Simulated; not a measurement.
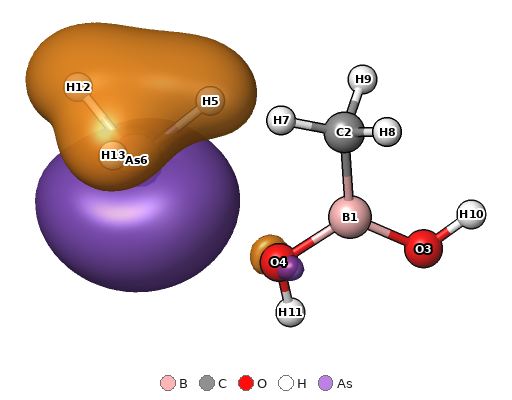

Figure 1: CH₅BO₂···AsH₃. The HOMO at ±0.08 Å⁻³ᐟ² (orange and purple are the two phases), seen at a tilt.

The reactant side of a reaction path; geometry: PBE0-D4/def2-TZVP.

Level of theory: RKS PBE0-D4/def2-TZVPP.

Input file:

```
crystal:
  periodic: [false, false, false]
  atoms:
    - {symbol: B, position_ang: [-1.010338, -0.762466, -0.275309]}
    - {symbol: C, position_ang: [-0.244485, -1.180951, 1.030213]}
    - {symbol: O, position_ang: [-1.452227, -1.660690, -1.212002]}
    - {symbol: O, position_ang: [-1.255579, 0.555645, -0.521565]}
    - {symbol: H, position_ang: [1.901336, 0.953741, -0.422071]}
    - {symbol: As, position_ang: [1.466860, 2.381352, -0.714906]}
    - {symbol: H, position_ang: [-0.040346, -0.326461, 1.675954]}
    - {symbol: H, position_ang: [-0.811890, -1.916976, 1.608694]}
    - {symbol: H, position_ang: [0.714159, -1.649865, 0.784503]}
    - {symbol: H, position_ang: [-1.253978, -2.571809, -0.990696]}
    - {symbol: H, position_ang: [-1.715540, 0.686944, -1.356336]}
    - {symbol: H, position_ang: [2.820253, 2.936715, -0.282392]}
    - {symbol: H, position_ang: [0.881776, 2.554921, 0.675815]}
basis:
  gaussian: {orbitals: def2-TZVPP}
hamiltonian: {xc: pbe0, dispersion: d4}
output: {orbitals: {seedname: orbitals}}
```

Run with:

```sh
dft run in.yaml --threads 8 --pin off --events-out ev --progress --plain --max-ram 19148MiB
```

**Where does this orbital lie, and at what energy?**

By Hirshfeld shares it lies mainly on As6 (about 80 %), H12 (about 10 %), H13 (about 5 %) and H5 (about 5 %); largely a lone pair of As6. Its energy is −7.51 eV.

Cost: the PBE0-D4/def2-TZVPP run behind this (13 atoms in its input) took 2.4 s (wall time) on 8 threads of Arm Neoverse V1. The host was shared with other jobs. The program was a development build.
